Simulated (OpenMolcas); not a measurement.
# UB3LYP/ANO-R1 (sfX2C, RICD fitting, scramble 0.25) run of CHFGaN (SMILES N#[C][GaH][F])

Aim: the energy along one coordinate of CHFGaN. 

The results are computed with OpenMolcas 26.06.

3 further runs of the same task are left out: 1 that didn't finish, 2 set aside as unsound or not needed. Runs told in other sessions of the task aren't counted.

**1. Starting point**

The species is CHFGaN (5 atoms), meant as a singlet with charge 0. As SMILES, `N#[C][GaH][F]`. Geometry: relaxed at PBE0-D4/def2-TZVP.

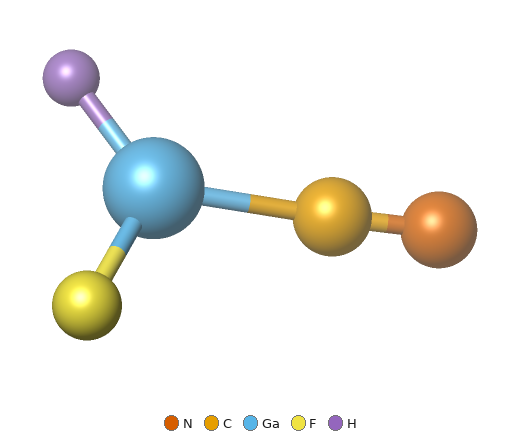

The structure, seen from a chosen angle (nitrogen orange, carbon amber, gallium blue, fluorine yellow, hydrogen purple).

**2. The energy along one coordinate at UB3LYP/ANO-R1 (sfX2C, RICD fitting, scramble 0.25)**

Contents of point1.xyz:

```xyz
5
R = 5.794
N      3.015603    -4.424911     3.269825
C      2.442603    -3.632411     2.660125
Ga    -0.259700     0.519000    -0.345500
F     -1.724700    -0.053500    -1.092600
H      0.179200     1.982700    -0.525600
```

Contents of mol.input:

```
&GATEWAY
 COORD
 point1.xyz
 BASIS
 ANO-R1
 GROUP
 NoSym
 RICD

&SEWARD

&SCF
 UHF
 KSDFT
 B3LYP
 SCRAMBLE
 0.25
 PRORBITALS
 0
>>> ForEach K in (1, 2, 3, 4, 5, 6, 7, 8, 9)

&GATEWAY
 COORD
 $CurrDir/point$K.xyz
 BASIS
 ANO-R1
 GROUP
 NoSym
 RICD

&SEWARD

&SCF
 UHF
 KSDFT
 B3LYP
 PRORBITALS
 0
 FILEORB
 $Project.UhfOrb
>>> EndDo
```

On the command line:

```
export MOLCAS_MEM=1860
pymolcas mol.input > mol.log
```

The log of the run:

```text
--- Start Module: gateway ---
[...]
--- Stop Module: gateway /rc=_RC_ALL_IS_WELL_ ---
[...]
      Basis functions           86
[...]
       Convergence after  29 Iterations
[...]
::    Total KS-DFT energy                           -2137.3080812120
[...]
       Convergence after   2 Iterations
[...]
::    Total KS-DFT energy                           -2137.3080812119
[...]
--- Start Module: seward ---
[...]
--- Stop Module: seward /rc=_RC_ALL_IS_WELL_ ---
[...]
--- Start Module: scf ---
[...]
       Convergence after  11 Iterations
[...]
::    Total KS-DFT energy                           -2137.4645616752
[...]
      Total spin, S                                    -0.0000000000
[...]
      Total electronic charge=   54.000000
      Total            charge=   -0.000000
[...]
      Dipole Moment (debye):
      Origin of the operator (angstrom)=   -0.2448    0.0589   -0.1923
                   X=  4.4656E-01               Y=  2.3788E+00               Z= -4.6091E-01           Total=  2.4638E+00
      Quadrupole Moment (debye*angstrom):
[...]
--- Stop Module: scf /rc=_RC_ALL_IS_WELL_ ---
[...]
```

Run time: 2.8 min. Hardware: 1 thread of Arm Neoverse V1, shared host; peak memory 0.15 GiB.

The scan, from its lowest point:

```
Ga3–C2 (Å)  energy (kJ/mol)
     5.794            448.1
     4.635            431.7
     3.862            397.5
     3.283            329.5
     2.800            216.8
     2.414            103.5
     2.124             24.7
     1.931              0.0
     1.738             37.2
```

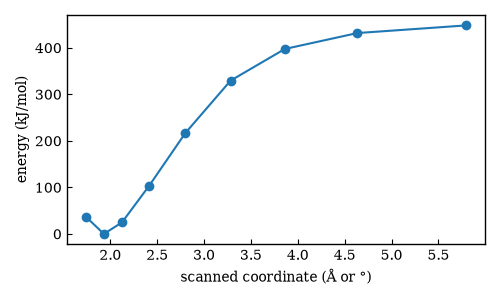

Energy along the scan.

**3. Results**

At UB3LYP/ANO-R1 (sfX2C, RICD fitting, scramble 0.25):

| quantity | value |
| --- | --- |
| lowest energy of the scan | -2137.47874 Eh |
